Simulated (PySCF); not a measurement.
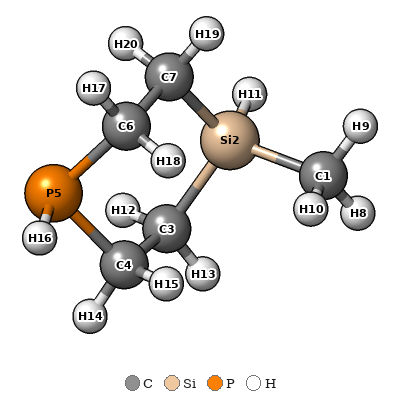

Structure of C₅H₁₃PSi, SMILES C[SiH]1CCPCC1.

GIAO shifts, PBE0/pcSseg-1 with PySCF, at a GFN2-xTB geometry (no frequency check), against TMS for ¹H and TMS for ²⁹Si computed at the same level. Gas phase, fully decoupled, line heights follow the number of nuclei, widths are arbitrary (no quadrupolar broadening); values of one conformer, averaged over methyl-type rotors and exact or near symmetry; other conformers aren't averaged in.

**Predict the ¹H spectrum.**

7 signals.


```csv
δ (ppm),nuclei,atoms
4.21,1,H11
3.56,1,H16
1.99,2,"H15, H18"
1.93,2,"H14, H17"
1.09,2,"H13, H19"
0.96,2,"H12, H20"
0.15,3,"H8, H9, H10"
```

The order of signals that lie close, as those under 0.08 ppm apart, is within the error of the method.

**How many ²⁹Si lines appear, and where?**

1 signal.


```csv
δ (ppm),nuclei,atoms
−26.4,1,Si2
```

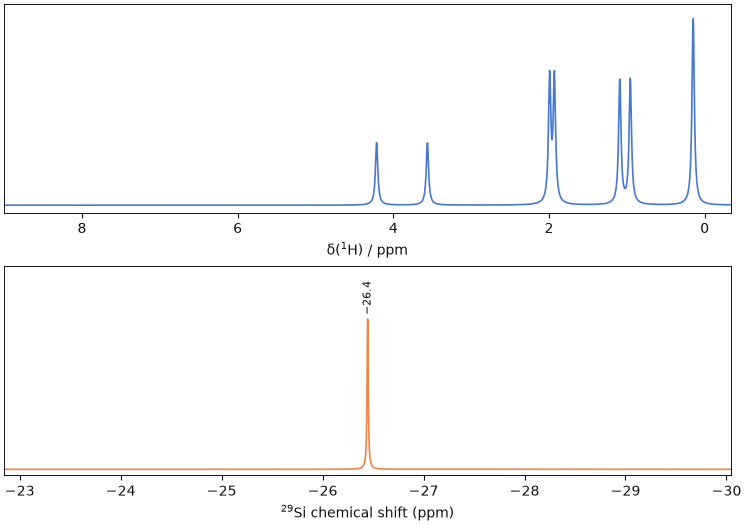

Caveats: the tight-binding geometry is rougher than a DFT one and adds to the error.

The PBE0/pcSseg-1 NMR shielding run behind this (20 atoms in its input) took 62 s (wall time) on one thread of Intel Xeon Platinum 8488C, with a peak memory of 0.89 GiB. The host was shared with other jobs, which can slow a run.
